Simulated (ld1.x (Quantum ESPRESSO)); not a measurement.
**A TM potential for Ce, from input to tests**

Aim: build the potential from the settings below, then test how well it stands in for the atom: other configurations, scattering, ghost states and the plane-wave cutoff that it needs.

Method: ld1.x (Quantum ESPRESSO) 7.5, LDA (PZ), scalar-relativistic.

## 1. Settings

Typed settings, in words:

| Quantity | Value |
| --- | --- |
| element | cerium (Ce, Z = 58) |
| type | norm-conserving Troullier–Martins (Kleinman–Bylander form) |
| frozen core | [Kr] 4d10 5s2 |
| valence charge | 10 |
| reference configuration | 4f1 5p6 5d1 6s2 6p0 |
| partial waves | 6s (bound): rc 3.10 bohr; 5p (bound): rc 1.70 bohr; 4f (bound): rc 1.80 bohr; 5d (bound): rc 3.70 bohr |
| local potential | the d channel |
| core correction | not asked for |

The nodes and maxima of the atom's own shells, from an earlier all-electron run, set the scale for the radii.

All-electron outer shells of the reference configuration (LDA (PZ), scalar-relativistic, ld1.x):

| shell | level (eV) | outermost node (bohr) | outermost maximum (bohr) |
| --- | --- | --- | --- |
| 4d | -110.44 | 0.31 | 0.66 |
| 5s | -40.72 | 0.75 | 1.37 |
| 5p | -23.30 | 0.81 | 1.53 |
| 4f | -5.61 | – | 0.71 |
| 6s | -3.89 | 1.81 | 3.68 |
| 5d | -3.18 | 0.92 | 2.18 |
| 6p | -1.41 | 2.15 | 4.90 |

## 2. Generation

Ce.in

```
 &input
   title='Ce', zed=58., rel=1, dft='PZ', iswitch=3,
   config='[Xe] 4f1 5d1 6s2 6p0',
   nld=4, rlderiv=4.00, eminld=-4.0, emaxld=5.0, deld=0.02
 /
 &inputp
   pseudotype=2, tm=.true., lloc=2,
   nlcc=.false.,
   file_pseudopw='Ce.UPF', file_wfcaegen='ae.wfc', file_wfcncgen='nc.wfc', file_beta='beta', file_chi='chi'
 /
4
6S  1  0   2.00   0.00  3.10  3.10  0.0
5P  2  1   6.00   0.00  1.70  1.70  0.0
4F  4  3   1.00   0.00  1.80  1.80  0.0
5D  3  2   1.00   0.00  3.70  3.70  0.0
 &test
   configts(1)='4f1 5p6 5d1 6s2 6p0'
 /
```

Command:

```bash
$ ld1.x < Ce.in > Ce.out
```

The output, Ce.out (without the banner and most projector matrices):

```text
     Program LD1 v.7.5
     --------------------------- All-electron run ----------------------------

     Ce
     scalar relativistic calculation

     atomic number is 58.00
     dft =PZ   lsd =0 sic =0 latt =0  beta=0.20 tr2=1.0E-14
     Exchange-correlation= PZ
                           (   1   1   0   0   0   0   0)
     mesh =1255 r(mesh) = 100.94310 a.u. xmin = -7.00 dx = 0.01250
     1 Ry =  13.60569312 eV, c = 137.03599908

     n l     nl                  e(Ry)          e(Ha)          e(eV)
     1 0     1S 1( 2.00)     -2956.8433     -1478.4216    -40229.9022
     2 0     2S 1( 2.00)      -473.5142      -236.7571     -6442.4895
     2 1     2P 1( 6.00)      -424.2900      -212.1450     -5772.7598
     3 0     3S 1( 2.00)      -101.9295       -50.9647     -1386.8211
     3 1     3P 1( 6.00)       -86.2732       -43.1366     -1173.8062
     4 0     4S 1( 2.00)       -20.5960       -10.2980      -280.2223
     4 1     4P 1( 6.00)       -15.4807        -7.7404      -210.6263
     3 2     3D 1(10.00)       -63.9749       -31.9874      -870.4224
     5 0     5S 1( 2.00)        -2.9931        -1.4965       -40.7227
     5 1     5P 1( 6.00)        -1.7124        -0.8562       -23.2990
     4 2     4D 1(10.00)        -8.1169        -4.0585      -110.4361
     4 3     4F 1( 1.00)        -0.4123        -0.2061        -5.6096
     5 2     5D 1( 1.00)        -0.2340        -0.1170        -3.1835
     6 0     6S 1( 2.00)        -0.2856        -0.1428        -3.8859
     6 1     6P 1( 0.00)        -0.1037        -0.0519        -1.4116

     final scf error:  9.7E-15 reached in  29 iterations

     Etot =  -17707.775999 Ry,   -8853.887999 Ha, -240926.566130 eV

     Ekin =   18764.819858 Ry,    9382.409929 Ha,  255308.380501 eV
     Encl =  -42907.120808 Ry,  -21453.560404 Ha, -583781.118502 eV
     Eh   =    6839.715353 Ry,    3419.857677 Ha,   93059.068145 eV
     Exc  =    -405.190403 Ry,    -202.595201 Ha,   -5512.896274 eV

     normalization and overlap integrals

     s(1S/1S) =  1.000000  <r> =   0.0246  <r2> =    0.0008  r(max) =   0.0158
     s(2S/2S) =  1.000000  <r> =   0.1053  <r2> =    0.0131  r(max) =   0.0887
     s(2P/2P) =  1.000000  <r> =   0.0924  <r2> =    0.0104  r(max) =   0.0717
     s(3S/3S) =  1.000000  <r> =   0.2790  <r2> =    0.0889  r(max) =   0.2534
     s(3P/3P) =  1.000000  <r> =   0.2770  <r2> =    0.0889  r(max) =   0.2502
     s(4S/4S) =  1.000000  <r> =   0.6377  <r2> =    0.4589  r(max) =   0.5928
     s(4P/4P) =  1.000000  <r> =   0.6752  <r2> =    0.5185  r(max) =   0.6154
     s(3D/3D) =  1.000000  <r> =   0.2537  <r2> =    0.0759  r(max) =   0.2049
     s(5S/5S) =  1.000000  <r> =   1.5148  <r2> =    2.5796  r(max) =   1.3697
     s(5P/5P) =  1.000000  <r> =   1.7601  <r2> =    3.5154  r(max) =   1.5327
     s(4D/4D) =  1.000000  <r> =   0.7448  <r2> =    0.6434  r(max) =   0.6551
     s(4F/4F) =  1.000000  <r> =   1.1023  <r2> =    1.6174  r(max) =   0.7061
     s(5D/5D) =  1.000000  <r> =   2.9467  <r2> =   10.4843  r(max) =   2.1751
     s(6S/6S) =  1.000000  <r> =   4.2993  <r2> =   20.9289  r(max) =   3.6769
     s(6P/6P) =  1.000000  <r> =   5.8231  <r2> =   38.7733  r(max) =   4.9016

     ------------------------ End of All-electron run ------------------------

     --------------------- Generating NC pseudopotential ---------------------

      Generating local pot.: lloc=2, matching radius rcloc =   3.7000

      Wfc   6S  rcut= 3.125  Using Troullier-Martins method

      Wfc   5P  rcut= 1.715  Using Troullier-Martins method

      Wfc   4F  rcut= 1.803  Using Troullier-Martins method

     ------------------- End of pseudopotential generation -------------------

     [... the all-electron block is printed once more ...]


     Computing logarithmic derivative in   3.98815
     Computing logarithmic derivative in   3.98815
     Computing the partial wave expansion
     R is outside the sphere for l=    0 j= 0.00
     R is outside the sphere for l=    1 j= 0.00
       no projector for channel:   2
     R is outside the sphere for l=    3 j= 0.00

     ---------------------- Testing the pseudopotential ----------------------

     Ce
     scalar relativistic calculation

     atomic number is 58.00   valence charge is 10.00
     dft =PZ   lsd =0 sic =0 latt =0  beta=0.20 tr2=1.0E-14
     mesh =1255 r(mesh) = 100.94310 xmin = -7.00 dx = 0.01250

     n l     nl             e AE (Ry)        e PS (Ry)    De AE-PS (Ry)
     4 3     4F   1( 1.00)       -0.41230       -0.41230       -0.00000
     2 1     5P   1( 6.00)       -1.71244       -1.71245        0.00001
     3 2     5D   1( 1.00)       -0.23398       -0.23398        0.00000
     1 0     6S   1( 2.00)       -0.28561       -0.28561       -0.00000
     3 1     6P   1( 0.00)       -0.10375       -0.10485        0.00110

     eps = 6.1E-15  iter = 19

     Etot =  -17707.775999 Ry,   -8853.887999 Ha, -240926.566130 eV
     Etotps =   -49.973635 Ry,     -24.986817 Ha,    -679.925937 eV

     Ekin =      29.894596 Ry,      14.947298 Ha,     406.736697 eV
     Encl =     -99.405301 Ry,     -49.702651 Ha,   -1352.478021 eV
     Ehrt =      40.630960 Ry,      20.315480 Ha,     552.812371 eV
     Ecxc =      -7.017046 Ry,      -3.508523 Ha,     -95.471780 eV
     Epseu=     -14.076843 Ry,      -7.038421 Ha,    -191.525204 eV

     ---------------------- End of pseudopotential test ----------------------
```

Wall time 2.1 s (1 thread, shared host). (Generation and the later configuration tests together.)

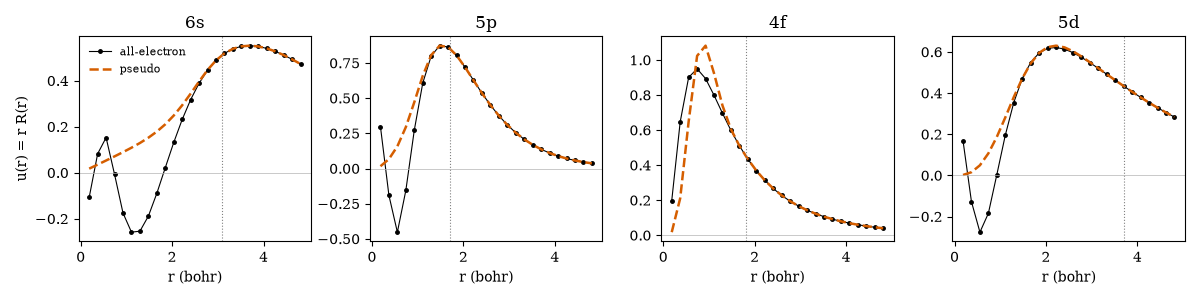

All-electron and pseudo partial waves (6s, 5p, 4f, 5d), with the matching radii dotted. The curves join 26 sampled radii, too few to resolve the innermost nodes.

(Continued in part 2 of 2.)
